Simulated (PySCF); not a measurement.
**EPR calculation, with input and output: C$_{8}$H$_{6}$F**

- system: C$_{8}$H$_{6}$F, multiplicity 2
- method: UKS B3LYP, pcH-1 on C F H, non-relativistic, mean-field spin-orbit, GIAO (PySCF 2.14.0)

It belongs to a series of runs on one base structure; here: H removed from sp2 C.

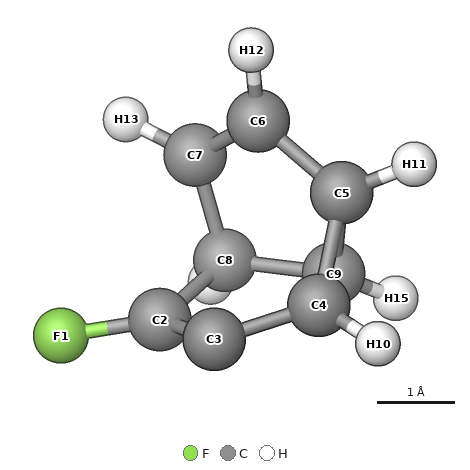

*The structure (ball-and-stick view, seen at a tilt; atoms are numbered from 1 in the order of the input).*

Bond lengths as drawn: C–C 1.31 to 1.55 Å, C–F 1.33 Å and C–H 1.08 to 1.09 Å.

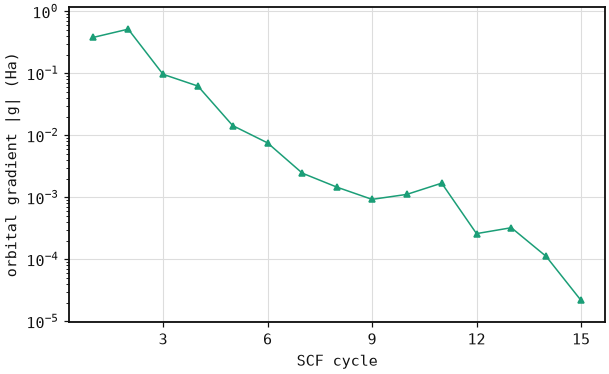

*Convergence of the self-consistent field: orbital gradient |g| against the SCF cycle.*

All cycles printed in the log are drawn one after another.

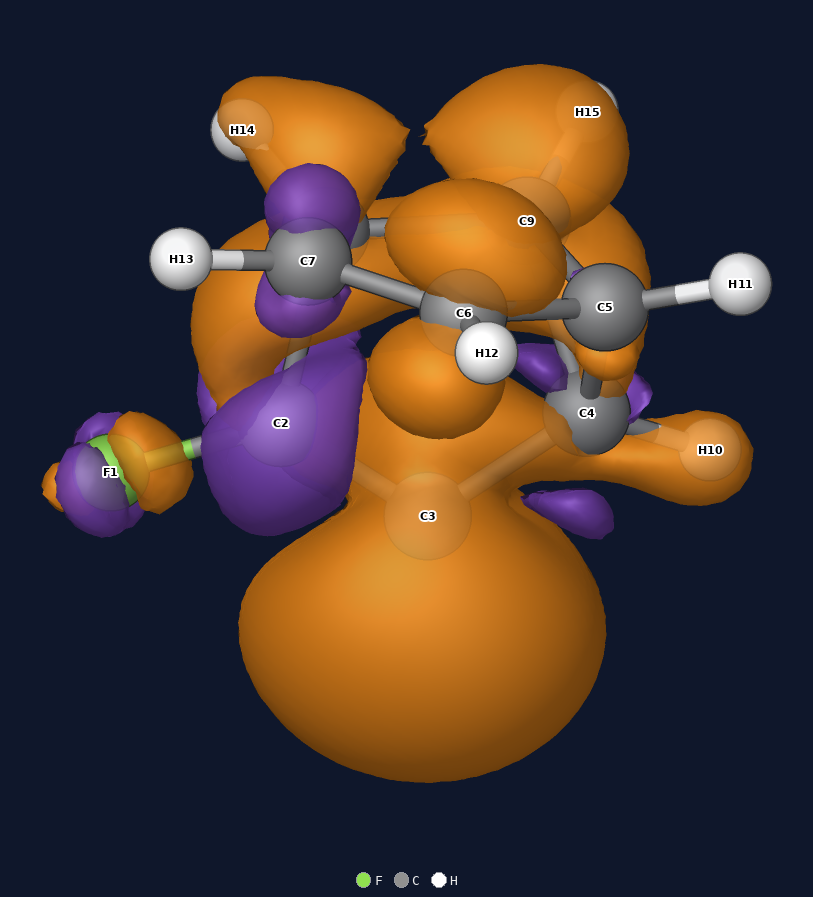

*Isosurfaces of the spin density (α minus β) at +0.006 (orange) and −0.006 e/Å³ (purple), seen from the side.*

The unpaired spin (1 electron) lies mostly on C3 (about 0.8), in electrons by Hirshfeld's partition.

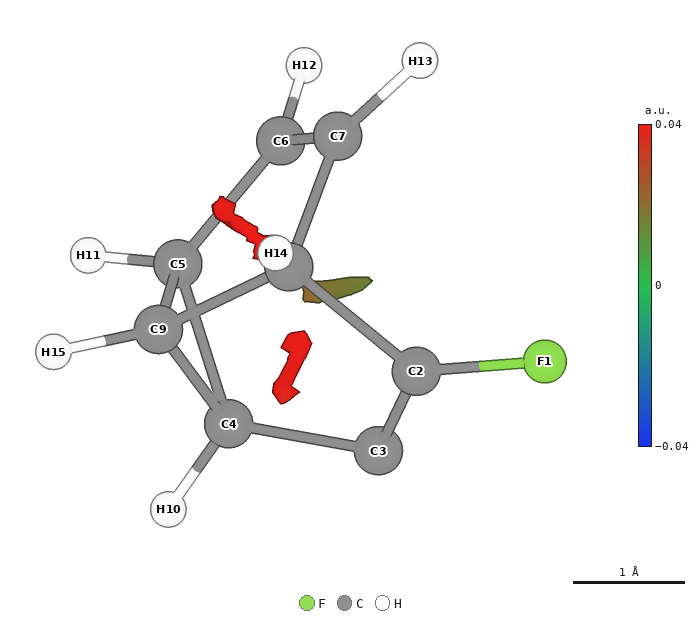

*Non-covalent interaction (NCI) plot: the surface where the reduced density gradient is 0.4, for densities under 0.05 a.u., coloured by sign(λ₂)ρ; seen at an oblique angle.*

The input that produced these results follows, with the program's output.

**The input**
```
{"job": {"kind": "epr", "basis": "pcH-1"}, "charge": 0, "multiplicity": 2}
F     -1.063116     0.980907    -2.519485
C     -0.226246     0.704645    -1.517685
C      0.965534     0.152371    -1.531620
C      1.518240    -0.030408    -0.207955
C      0.699819    -0.792266     0.867078
C     -0.619434    -1.332507     0.546489
C     -1.435514    -0.371486     0.095569
C     -0.693627     0.918146    -0.059203
C      0.599788     0.706860     0.739975
H      2.588198    -0.042790    -0.072055
H      1.293482    -1.271061     1.631922
H     -0.870857    -2.369360     0.678304
H     -2.443397    -0.496800    -0.258271
H     -1.242814     1.842649     0.095130
H      0.925532     1.409090     1.489896
```

The first line tells a small driver script what to run in PySCF; the rest is the geometry in Å.

Run as:
```bash
OMP_NUM_THREADS=1 python <driver script> task.json out
```

**The program's output**
```
UKS, coarse grid
  cycle   1  E = -408.07472246  |g| = 3.81e-01
  cycle   2  E = -408.03738727  |g| = 5.17e-01
  cycle   3  E = -408.13383757  |g| = 9.67e-02
  cycle   4  E = -408.13717257  |g| = 6.25e-02
  cycle   5  E = -408.13911915  |g| = 1.44e-02
  cycle   6  E = -408.13925790  |g| = 7.58e-03
  cycle   7  E = -408.13931391  |g| = 2.46e-03
  cycle   8  E = -408.13933414  |g| = 1.46e-03
  cycle   9  E = -408.13934016  |g| = 9.31e-04
UKS, final grid
  cycle   1  E = -408.13939740  |g| = 1.12e-03
  cycle   2  E = -408.13939739  |g| = 1.70e-03
  cycle   3  E = -408.13939883  |g| = 2.61e-04
  cycle   4  E = -408.13939907  |g| = 3.25e-04
  cycle   5  E = -408.13939929  |g| = 1.12e-04
  cycle   6  E = -408.13939930  |g| = 2.19e-05
E = -408.13939930 Eh   <S^2> = 0.7581 (exact 0.7500)
g shifts (ppm)      1          2          3
  rmc          -158       -158       -158
  gc             15         13          2
  oz_so        -204       -131        413
  total        -347       -276        257
hyperfine (MHz)  atom isotope    a_iso     a_fc   dipolar eigenvalues
    0   19F      25.99      25.99    -46.28     -4.05     50.33
    1   13C      -5.97      -5.97    -21.02     -3.78     24.80
    2   13C     390.88     390.88    -73.78    -56.99    130.76
    3   13C      21.97      21.97     -7.56     -4.24     11.80
    4   13C      -1.72      -1.72     -1.20     -1.04      2.24
    5   13C       4.56       4.56     -3.82     -2.58      6.40
    6   13C      -7.26      -7.26     -1.52      0.36      1.16
    7   13C      35.31      35.31     -6.27     -5.40     11.67
    8   13C      34.89      34.89     -9.20     -8.70     17.90
    9    1H      19.19      19.19     -6.19     -4.98     11.17
   10    1H      -0.11      -0.11     -1.74     -1.17      2.92
   11    1H      -0.96      -0.96     -2.62     -0.88      3.50
   12    1H       0.49       0.49     -1.27     -0.77      2.04
   13    1H       7.59       7.59     -3.73     -1.18      4.91
   14    1H      -1.92      -1.92     -5.34     -1.40      6.75
```

**Results in brief**

| quantity | value |
| --- | --- |
| outcome | converged |
| total energy | −408.139399 hartree |
| ⟨S²⟩ | 0.758 |
| isotropic g | 2.0022 |
| hardware | 1 CPU thread, shared host |
| wall time | 85 s |
| peak memory | 0.98 GiB |

Hardware: one thread of Arm Neoverse V2. The machine was shared with other jobs.
